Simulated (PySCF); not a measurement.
**C$_{4}$H$_{10}$OSi: excited-state calculation**

The run: excited-state calculation of C$_{4}$H$_{10}$OSi. Method and program: TDA X3LYP/IGLO-II, vertical, gas phase, core orbitals frozen in the response (PySCF 2.14.0).

The geometry comes from this level: GFN2-xTB. It belongs to a series of runs on one base structure; here: X3LYP/IGLO-II; 12 states, TDA; aux def2-universal-jkfit.

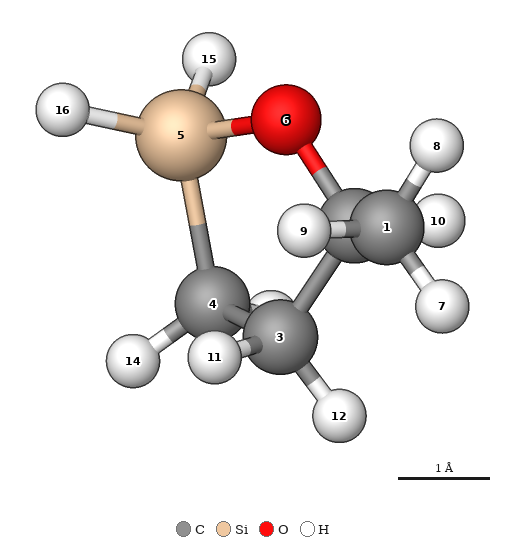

Figure 1. The structure as given in the input (ball-and-stick view, seen at a tilt; atoms are numbered from 1 in the order of the input). Bond lengths as drawn: C–C 1.52 to 1.53 Å, C–H 1.09 to 1.10 Å, C–O 1.42 Å, C–Si 1.91 Å, H–Si 1.46 Å and O–Si 1.63 Å.

Results in brief

- outcome: converged
- total energy: −523.119557 hartree
- HOMO: −7.55 eV
- LUMO: 0.69 eV
- dipole moment: 1.53 D
- mean polarisability: 70.37 a.u.
- lowest excitation: 7.00 eV
- hardware: 1 CPU thread, shared host
- wall time: 11 s
- peak memory: 0.82 GiB

Settings noted for this run: X3LYP/IGLO-II; 12 states, TDA; aux def2-universal-jkfit.

Input
```
{"job": {"kind": "uv", "xc": "X3LYP", "basis": "IGLO-II", "nstates": 12, "ntriplets": 0, "tda": true, "scf": {"aux": "def2-universal-jkfit"}}, "charge": 0, "multiplicity": 1}
C      2.145609     0.063483    -0.007159
C      0.711575    -0.205892    -0.439102
C     -0.153852    -0.772932     0.693435
C     -1.614797    -0.488655     0.348075
Si    -1.461387     1.176999    -0.568179
O      0.126931     1.001738    -0.892466
H      2.620994    -0.862132     0.307254
H      2.708217     0.490297    -0.833321
H      2.156007     0.769475     0.820033
H      0.710273    -0.905918    -1.286770
H      0.107246    -0.249793     1.615757
H      0.047395    -1.835840     0.832560
H     -2.002593    -1.264441    -0.313038
H     -2.235552    -0.485209     1.240301
H     -2.223315     1.229828    -1.811793
H     -1.650350     2.347936     0.283000
```

The first line tells a small driver script what to run in PySCF; the rest is the geometry in Å.

Launched with:
```bash
OMP_NUM_THREADS=1 python <driver script> task.json out
```

The program's output
```
final grid: 121688 points
cycle   1  E = -522.9884908125  dE =  6.545e-01  |g| = 8.351e-01  |ddm| = 2.931e+00
cycle   2  E = -522.7678644158  dE =  2.206e-01  |g| = 1.361e+00  |ddm| = 1.910e+00
cycle   3  E = -523.1148044203  dE = -3.469e-01  |g| = 1.524e-01  |ddm| = 1.459e+00
cycle   4  E = -523.1186892813  dE = -3.885e-03  |g| = 6.107e-02  |ddm| = 1.426e-01
cycle   5  E = -523.1195344469  dE = -8.452e-04  |g| = 1.015e-02  |ddm| = 4.815e-02
cycle   6  E = -523.1195539914  dE = -1.954e-05  |g| = 3.614e-03  |ddm| = 1.062e-02
cycle   7  E = -523.1195570387  dE = -3.047e-06  |g| = 4.737e-04  |ddm| = 2.723e-03
cycle   8  E = -523.1195570879  dE = -4.923e-08  |g| = 1.000e-04  |ddm| = 4.836e-04
cycle   9  E = -523.1195570903  dE = -2.414e-09  |g| = 2.710e-05  |ddm| = 1.525e-04
cycle  10  E = -523.1195570905  dE = -1.872e-10  |g| = 5.376e-06  |ddm| = 3.413e-05
converged SCF energy = -523.1195570905

Static polarisability (au): isotropic 70.372, principal 64.082 67.394 79.640

Singlet excitations
state   eV       nm        f      main configurations
  1   6.9956    177.2   0.00703   H->L 0.96
  2   7.4637    166.1   0.02193   H->L+1 0.95
  3   7.7271    160.5   0.05236   H-1->L 0.95
  4   8.1051    153.0   0.01774   H-1->L+1 0.82, H-2->L 0.15
  5   8.2018    151.2   0.05930   H-2->L 0.83, H-1->L+1 0.14
  6   8.3378    148.7   0.02285   H->L+2 0.94
  7   8.4784    146.2   0.03823   H->L+3 0.93
  8   8.5190    145.5   0.01558   H-2->L+1 0.89
  9   8.6946    142.6   0.01189   H->L+4 0.89
 10   8.7959    141.0   0.01384   H-3->L 0.86
 11   8.8757    139.7   0.01239   H-1->L+2 0.87
 12   8.9122    139.1   0.09777   H->L+5 0.92
```

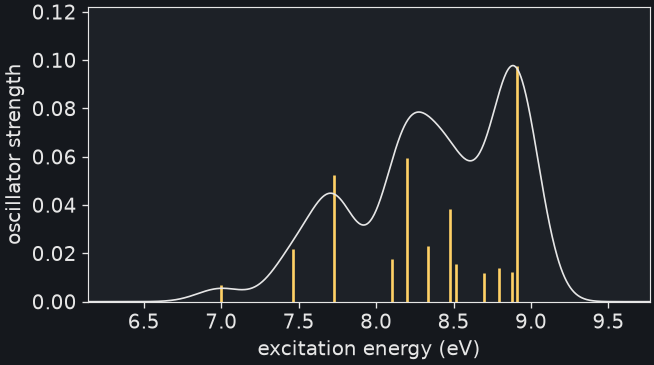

Figure 2. Computed excitations as sticks (degenerate states added up, dark ones marked on the axis), with a Gaussian envelope of 0.35 eV full width at half maximum, scaled to the tallest. Of the 12 states the lowest lies at 7.00 eV (f = 0.007); the strongest line is at 8.91 eV, or 139 nm (f = 0.098).

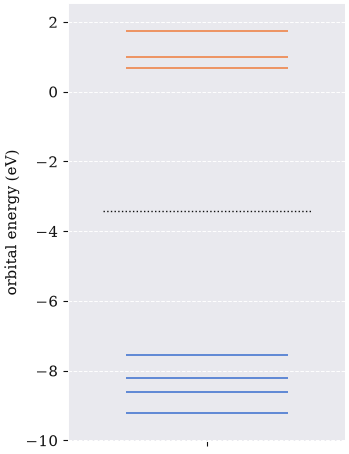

Figure 3. Orbital energies near the frontier; the dotted line parts filled from empty levels, and levels within 0.02 eV of each other stand side by side. Highest filled −7.55 eV, lowest empty 0.69 eV, 8.24 eV apart.

Hardware used: one thread of AMD EPYC 9R45. The machine was shared with other jobs.
